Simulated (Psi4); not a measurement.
## Single-point calculation of AlH$_{2}$SF (part 1 of 2)

System: AlH$_{2}$SF, multiplicity 3, SMILES [F][AlH][SH].
Method: MP2/CBS, UHF (Psi4 1.11).

The geometry is that of the parent species in another charge or spin state. The geometry comes from this level: PBE0-D4/def2-TZVP.

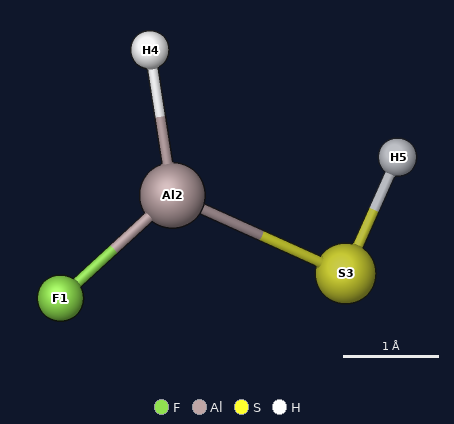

Figure 1. The structure (ball-and-stick view, seen at a tilt; atoms are numbered from 1 in the order of the input). Sticks mark near contacts.

Input (calc.inp)
```
memory 1600 MB

molecule {
  0 3
  F
  Al 1 r2
  S 2 r3 1 a3
  H 2 r4 1 a4 3 d4
  H 3 r5 2 a5 4 d5

  r2 = 1.64543
  r3 = 2.16865
  a3 = 116.33657
  r4 = 1.569465
  a4 = 119.79481
  d4 = -179.99841
  r5 = 1.345303
  a5 = 91.63141
  d5 = -0.05407
}

set globals {
  reference uhf
  freeze_core true
}

energy("mp2/cc-pv[tq]z")
print_variables()
```

Run on 1 thread of Intel Xeon (Granite Rapids), 16 GiB of memory available, shared host.

Command:
```bash
psi4 calc.inp calc.out -n 1
```

What the program printed
```
Psi4 1.11 release

  //>>>>>>>>>>>>>>>>>>>>>>>>>>>>>>>>>>>//
  //          CBS Computations         //
  //<<<<<<<<<<<<<<<<<<<<<<<<<<<<<<<<<<<//

    -----------------------------------------------------------------------
                               Psi4 1.11 release

    h
    h
    h

    -----------------------------------------------------------------------

    Memory:     1.5 GiB
    Threads:    1
                ecpint, einsums, f̶o̶r̶t̶e̶, gauxc, gcp, g̶d̶m̶a̶, geometric, g̶p̶u̶_̶d̶f̶c̶c̶,
                i̶n̶t̶e̶g̶r̶a̶t̶o̶r̶x̶x̶, i̶p̶i̶, libefp, m̶d̶i̶, m̶p̶2̶d̶, m̶r̶c̶c̶, ooo,
                o̶p̶e̶n̶f̶e̶r̶m̶i̶o̶n̶p̶s̶i̶4̶, pcmsolver, p̶s̶i̶4̶f̶o̶c̶k̶c̶i̶, p̶s̶i̶x̶a̶s̶,
                p̶y̶e̶i̶n̶s̶u̶m̶s̶, r̶e̶s̶p̶, s̶i̶m̶i̶n̶t̶, s̶n̶s̶m̶p̶2̶,
                v̶2̶r̶d̶m̶_̶c̶a̶s̶s̶c̶f̶

    SCF Algorithm Type (re)set to DF.

   => Loading Basis Set <=

    Name: CC-PVQZ
    Role: ORBITAL
    Keyword: BASIS

         ---------------------------------------------------------
                                   SCF
                              UHF Reference
                        1 Threads,   1525 MiB Core
         ---------------------------------------------------------

  ==> Geometry <==

    Molecular point group: c1
    Full point group: C1

    Geometry (in Bohr), charge = 0, multiplicity = 3:

       Center              X                  Y                   Z               Mass
    ------------   -----------------  -----------------  -----------------  -----------------
         F           -0.000028394617     1.468882765582    -3.168190738171    18.998403162730
         AL          -0.000028394617     1.468882765582    -0.058778679559    26.981538530000
         S           -0.000028394617    -2.203897491969     1.759340126671    31.972071174400
         H           -0.000099819556     4.042686260135     1.414942886490     1.007825032230
         H            0.002296051520    -1.141365628198     4.068902246164     1.007825032230

  Running in c1 symmetry.

  Rotational constants: A =      0.79232  B =      0.11926  C =      0.10366 [cm^-1]
  Rotational constants: A =  23753.25273  B =   3575.44278  C =   3107.66379 [MHz]
  Nuclear repulsion =  130.763163134140797

  Charge       = 0
  Multiplicity = 3
  Electrons    = 40
  Nalpha       = 21
  Nbeta        = 19

  ==> Algorithm <==

  SCF Algorithm Type is DF.
  DIIS enabled.
  MOM disabled.
  Fractional occupation disabled.
  Guess Type is SAD.
  Energy threshold   = 1.00e-08
  Density threshold  = 1.00e-08
  Integral threshold = 1.00e-12

  ==> Primary Basis <==

  Basis Set: CC-PVQZ
    Blend: CC-PVQZ
    Number of shells: 69
    Number of basis functions: 233
    Number of Cartesian functions: 288
    Spherical Harmonics?: true
    Max angular momentum: 4

   => Loading Basis Set <=

    Name: (CC-PVQZ AUX)
    Role: JKFIT
    Keyword: DF_BASIS_SCF

  ==> Integral Setup <==

  DFHelper Memory: AOs need 0.207 GiB; user supplied 1.118 GiB.
  SCF_SUBTYPE=INCORE selected. In-core MEM_DF algorithm will be used.
  Using in-core AOs.

  ==> MemDFJK: Density-Fitted J/K Matrices <==

    J tasked:                   Yes
    K tasked:                   Yes
    wK tasked:                   No
    Memory [MiB]:              1144
    Algorithm:                 Core
    Schwarz Cutoff:           1E-12
    Mask sparsity (%):       6.2554
    Fitting Condition:        1E-10

   => Auxiliary Basis Set <=

  Basis Set: (CC-PVQZ AUX)
    Blend: CC-PVQZ-JKFIT
    Number of shells: 134
    Number of basis functions: 504
    Number of Cartesian functions: 656
    Spherical Harmonics?: true
    Max angular momentum: 5

  Minimum eigenvalue in the overlap matrix is 7.0710433576E-05.
  Reciprocal condition number of the overlap matrix is 1.1272125814E-05.
    Using symmetric orthogonalization.

  ==> Pre-Iterations <==

  SCF Guess: Superposition of Atomic Densities via on-the-fly atomic UHF (no occupation information).

   -------------------------
    Irrep   Nso     Nmo
   -------------------------
     A        233     233
   -------------------------
    Total     233     233
   -------------------------

  ==> Iterations <==

                           Total Energy        Delta E     RMS |[F,P]|

   @DF-UHF iter SAD:  -739.31921300877286   -7.39319e+02   0.00000e+00
   @DF-UHF iter   1:  -739.96786701720180   -6.48654e-01   1.94408e-03 DIIS/ADIIS
   @DF-UHF iter   2:  -740.04270171264625   -7.48347e-02   1.34190e-03 DIIS/ADIIS
   @DF-UHF iter   3:  -740.06940930870940   -2.67076e-02   1.76881e-04 DIIS/ADIIS
   @DF-UHF iter   4:  -740.07171761786049   -2.30831e-03   6.99294e-05 DIIS
   @DF-UHF iter   5:  -740.07223107916764   -5.13461e-04   3.19570e-05 DIIS
   @DF-UHF iter   6:  -740.07237763079524   -1.46552e-04   1.54992e-05 DIIS
   @DF-UHF iter   7:  -740.07242201864563   -4.43879e-05   6.83732e-06 DIIS
   @DF-UHF iter   8:  -740.07243210977208   -1.00911e-05   2.74427e-06 DIIS
   @DF-UHF iter   9:  -740.07243383131663   -1.72154e-06   1.14967e-06 DIIS
   @DF-UHF iter  10:  -740.07243413403319   -3.02717e-07   4.10469e-07 DIIS
   @DF-UHF iter  11:  -740.07243416852793   -3.44947e-08   1.46072e-07 DIIS
   @DF-UHF iter  12:  -740.07243417283826   -4.31032e-09   7.11558e-08 DIIS
   @DF-UHF iter  13:  -740.07243417428481   -1.44655e-09   5.23328e-08 DIIS
   @DF-UHF iter  14:  -740.07243417530015   -1.01534e-09   4.59389e-08 DIIS
   @DF-UHF iter  15:  -740.07243417669474   -1.39460e-09   3.94705e-08 DIIS
   @DF-UHF iter  16:  -740.07243417869540   -2.00066e-09   3.18731e-08 DIIS
   @DF-UHF iter  17:  -740.07243417992220   -1.22679e-09   2.88288e-08 DIIS
   @DF-UHF iter  18:  -740.07243418087614   -9.53946e-10   2.71660e-08 DIIS
   @DF-UHF iter  19:  -740.07243418228040   -1.40426e-09   2.48675e-08 DIIS
   @DF-UHF iter  20:  -740.07243418522000   -2.93960e-09   1.90941e-08 DIIS
   @DF-UHF iter  21:  -740.07243418793132   -2.71132e-09   1.01843e-08 DIIS
   @DF-UHF iter  22:  -740.07243418846997   -5.38648e-10   4.97306e-09 DIIS
  Energy and wave function converged.

  ==> Post-Iterations <==

   @Spin Contamination Metric:   4.283795581E-02
   @S^2 Expected:                2.000000000E+00
   @S^2 Observed:                2.042837956E+00
   @S   Expected:                1.000000000E+00
   @S   Observed:                1.000000000E+00

    Orbital Energies [Eh]
    ---------------------

    Alpha Occupied:

       1A    -92.098994     2A    -58.460811     3A    -26.222258
       4A     -9.101982     5A     -6.798891     6A     -6.779176
       7A     -6.777582     8A     -4.879878     9A     -3.200430
      10A     -3.194308    11A     -3.192504    12A     -1.514004
      13A     -1.113582    14A     -0.674512    15A     -0.647325
      16A     -0.609779    17A     -0.599629    18A     -0.587287
      19A     -0.577589    20A     -0.438226    21A     -0.174420

    Alpha Virtual:

      22A      0.039630    23A      0.069402    24A      0.093910
      25A      0.113017    26A      0.140689    27A      0.155136
      28A      0.173564    29A      0.184926    30A      0.187755
      31A      0.231863    32A      0.239721    33A      0.253611
      34A      0.262971    35A      0.314020    36A      0.338758
      37A      0.340767    38A      0.364799    39A      0.374230
      40A      0.409732    41A      0.452638    42A      0.454809
      43A      0.512810    44A      0.557984    45A      0.571409
      46A      0.579882    47A      0.601607    48A      0.611234
      49A      0.641765    50A      0.658319    51A      0.679590
      52A      0.683144    53A      0.706350    54A      0.715644
      55A      0.754362    56A      0.778716    57A      0.812041
      58A      0.818128    59A      0.832042    60A      0.893360
      61A      0.913154    62A      0.949937    63A      0.965979
      64A      0.977901    65A      0.999206    66A      1.022223
      67A      1.040988    68A      1.120440    69A      1.139172
      70A      1.147944    71A      1.179125    72A      1.205629
      73A      1.220720    74A      1.281355    75A      1.292535
      76A      1.343329    77A      1.345653    78A      1.378453
      79A      1.391573    80A      1.439394    81A      1.475959
      82A      1.511649    83A      1.558167    84A      1.576705
      85A      1.596878    86A      1.615295    87A      1.622462
      88A      1.666115    89A      1.682903    90A      1.714341
      91A      1.721708    92A      1.760099    93A      1.769133
      94A      1.778928    95A      1.802332    96A      1.817121
      97A      1.848107    98A      1.877602    99A      1.887855
     100A      1.936336   101A      1.941914   102A      1.989588
     103A      2.013381   104A      2.085642   105A      2.123455
     106A      2.156898   107A      2.222170   108A      2.252704
     109A      2.253186   110A      2.322948   111A      2.350351
     112A      2.365324   113A      2.396565   114A      2.423900
     115A      2.521536   116A      2.575517   117A      2.578335
     118A      2.620801   119A      2.634224   120A      2.693375
     121A      2.741009   122A      2.803342   123A      2.813835
     124A      2.839917   125A      2.942130   126A      3.079300
     127A      3.145071   128A      3.170417   129A      3.242290
     130A      3.250752   131A      3.265338   132A      3.286054
     133A      3.293007   134A      3.336975   135A      3.354393
     136A      3.398519   137A      3.423879   138A      3.462841
     139A      3.500844   140A      3.569893   141A      3.592133
     142A      3.620917   143A      3.629765   144A      3.671028
     145A      3.683338   146A      3.757085   147A      3.824038
     148A      3.831000   149A      3.890100   150A      3.938709
     151A      4.082491   152A      4.176140   153A      4.246012
     154A      4.373031   155A      4.473794   156A      4.651894
     157A      4.665434   158A      4.867918   159A      4.933125
     160A      4.971338   161A      5.086888   162A      5.102179
     163A      5.552729   164A      5.653788   165A      5.679976
     166A      5.760690   167A      6.016937   168A      6.018569
     169A      6.082559   170A      6.088175   171A      6.189539
     172A      6.191328   173A      6.212636   174A      6.289968
     175A      6.310031   176A      6.420333   177A      6.465859
     178A      6.490458   179A      6.525860   180A      6.534566
     181A      6.627904   182A      6.660521   183A      6.925030
     184A      7.118204   185A      7.263538   186A      7.918591
     187A      7.938780   188A      8.015392   189A      8.108668
     190A      8.201604   191A      8.232168   192A      8.263032
     193A      8.328347   194A      8.441540   195A      8.443475
     196A      8.527185   197A      8.527591   198A      8.753017
     199A      8.832091   200A      8.985103   201A      9.023790
     202A      9.178861   203A      9.301679   204A      9.468135
     205A     10.581737   206A     11.842397   207A     12.025744
     208A     12.027369   209A     12.030901   210A     12.031292
     211A     12.032566   212A     12.039251   213A     12.046028
     214A     12.060208   215A     12.755881   216A     12.899606
     217A     13.233345   218A     13.476286   219A     14.096897
     220A     15.328016   221A     15.333804   222A     15.448063
     223A     15.501872   224A     15.533691   225A     15.666912
     226A     15.683133   227A     16.668062   228A     16.707393
     229A     16.989795   230A     17.057255   231A     17.081168
     232A     19.236647   233A     54.198681

    Beta Occupied:

       1A    -92.089299     2A    -58.457518     3A    -26.220295
       4A     -9.091180     5A     -6.773744     6A     -6.773164
       7A     -6.754206     8A     -4.874698     9A     -3.192468
      10A     -3.189986    11A     -3.185347    12A     -1.509146
      13A     -1.017203    14A     -0.661614    15A     -0.635445
      16A     -0.595471    17A     -0.590656    18A     -0.548329
      19A     -0.452695

    Beta Virtual:

      20A     -0.087297    21A      0.060636    22A      0.096332
      23A      0.097036    24A      0.106336    25A      0.126064
      26A      0.167321    27A      0.195803    28A      0.198796
      29A      0.202951    30A      0.225522    31A      0.259927
      32A      0.267609    33A      0.275995    34A      0.317437
      35A      0.324054    36A      0.350662    37A      0.375290
      38A      0.386786    39A      0.391448    40A      0.428912
      41A      0.470650    42A      0.514500    43A      0.528143
      44A      0.567364    45A      0.596162    46A      0.597790
      47A      0.625158    48A      0.630660    49A      0.668463
      50A      0.670116    51A      0.696421    52A      0.702570
      53A      0.718554    54A      0.727496    55A      0.779678
      56A      0.790134    57A      0.828385    58A      0.832692
      59A      0.863868    60A      0.902356    61A      0.917946
      62A      0.955878    63A      0.978389    64A      0.981494
      65A      1.016284    66A      1.030316    67A      1.050080
      68A      1.127236    69A      1.160075    70A      1.176477
      71A      1.219430    72A      1.221864    73A      1.248768
      74A      1.293664    75A      1.311476    76A      1.360968
      77A      1.385208    78A      1.393355    79A      1.434754
      80A      1.446867    81A      1.488466    82A      1.519196
      83A      1.565975    84A      1.589758    85A      1.613685
      86A      1.619098    87A      1.661548    88A      1.676306
      89A      1.687182    90A      1.719056    91A      1.737510
      92A      1.765323    93A      1.777519    94A      1.791272
      95A      1.815836    96A      1.834048    97A      1.856969
      98A      1.881878    99A      1.902777   100A      1.943016
     101A      1.959599   102A      2.000578   103A      2.023792
     104A      2.092996   105A      2.128499   106A      2.160297
     107A      2.223644   108A      2.258091   109A      2.260427
     110A      2.324154   111A      2.365686   112A      2.367980
     113A      2.404021   114A      2.436282   115A      2.524644
     116A      2.582659   117A      2.582766   118A      2.625438
     119A      2.638163   120A      2.697576   121A      2.742289
     122A      2.806543   123A      2.814783   124A      2.847503
     125A      2.940200   126A      3.076537   127A      3.138842
     128A      3.174659   129A      3.256191   130A      3.278663
     131A      3.282272   132A      3.319104   133A      3.322682
     134A      3.358763   135A      3.375647   136A      3.414872
     137A      3.441320   138A      3.464578   139A      3.526927
     140A      3.576274   141A      3.612255   142A      3.632075
     143A      3.650345   144A      3.678372   145A      3.694957
     146A      3.764719   147A      3.829757   148A      3.854306
     149A      3.898760   150A      3.941460   151A      4.083937
     152A      4.177497   153A      4.261130   154A      4.374253
     155A      4.477188   156A      4.652806   157A      4.666242
     158A      4.869009   159A      4.934862   160A      4.972502
     161A      5.087212   162A      5.102466   163A      5.593591
     164A      5.657574   165A      5.682221   166A      5.763444
     167A      6.017576   168A      6.019405   169A      6.085933
     170A      6.088722   171A      6.188653   172A      6.190927
     173A      6.211878   174A      6.291250   175A      6.313512
     176A      6.418144   177A      6.463204   178A      6.488373
     179A      6.525562   180A      6.536494   181A      6.626013
     182A      6.657562   183A      6.925230   184A      7.121458
     185A      7.263075   186A      7.915973   187A      7.937566
     188A      8.006808   189A      8.102417   190A      8.200470
     191A      8.230989   192A      8.264571   193A      8.320336
     194A      8.435515   195A      8.439434   196A      8.522925
     197A      8.529735   198A      8.753155   199A      8.830361
     200A      8.979572   201A      9.018369   202A      9.180096
     203A      9.300862   204A      9.464095   205A     10.581899
     206A     11.843372   207A     12.026602   208A     12.028445
     209A     12.031822   210A     12.032393   211A     12.033253
     212A     12.039832   213A     12.046042   214A     12.060598
     215A     12.757834   216A     12.901209   217A     13.238086
     218A     13.477243   219A     14.097944   220A     15.330370
     221A     15.336180   222A     15.449699   223A     15.503822
     224A     15.535691   225A     15.667260   226A     15.683770
     227A     16.671002   228A     16.710147   229A     16.992579
     230A     17.057637   231A     17.082427   232A     19.249308
     233A     54.199901

    Final Occupation by Irrep:
              A
    DOCC [    19 ]
    SOCC [     2 ]
    NA   [    21 ]
    NB   [    19 ]

  @DF-UHF Final Energy:  -740.07243418846997

   => Energetics <=

    Nuclear Repulsion Energy =            130.7631631341407967
    One-Electron Energy =               -1287.4155579392740947
    Two-Electron Energy =                 416.5799606166632998
    Total Energy =                       -740.0724341884699697

  UHF NO Occupations:
  HONO-2 :   19  A 1.9865148
  HONO-1 :   20  A 1.0000000
  HONO-0 :   21  A 1.0000000
  LUNO+0 :   22  A 0.0134852
  LUNO+1 :   23  A 0.0065891
  LUNO+2 :   24  A 0.0008691
  LUNO+3 :   25  A 0.0004586

Computation Completed

Properties will be evaluated at   0.000000,   0.000000,   0.000000 [a0]

Properties computed using the SCF density matrix

 Multipole Moments:

 ------------------------------------------------------------------------------------
     Multipole            Electronic (a.u.)      Nuclear  (a.u.)        Total (a.u.)
 ------------------------------------------------------------------------------------

 L = 1.  Multiply by 2.5417464519 to convert [e a0] to [Debye]
 Dipole X            :         -0.0053438            0.0011172           -0.0042266
 Dipole Y            :         -1.8147782           -0.0456184           -1.8603966
 Dipole Z            :         -2.7859802            4.3554477            1.5694675
 Magnitude           :                                                    2.4339929

 ------------------------------------------------------------------------------------

	total time  =          5 seconds =       0.08 minutes

  //>>>>>>>>>>>>>>>>>>>>>>>>>>>>>>>>>>>//
  //               DFMP2               //
  //<<<<<<<<<<<<<<<<<<<<<<<<<<<<<<<<<<<//

   => Loading Basis Set <=

    Name: (CC-PVQZ AUX)
    Role: RIFIT
    Keyword: DF_BASIS_MP2
```

Run time: the Psi4 run behind this (5 atoms in its input) needed 11 s of wall time on one thread of Intel Xeon 6975P-C (Granite Rapids). The machine was shared with other jobs, which can slow a run.
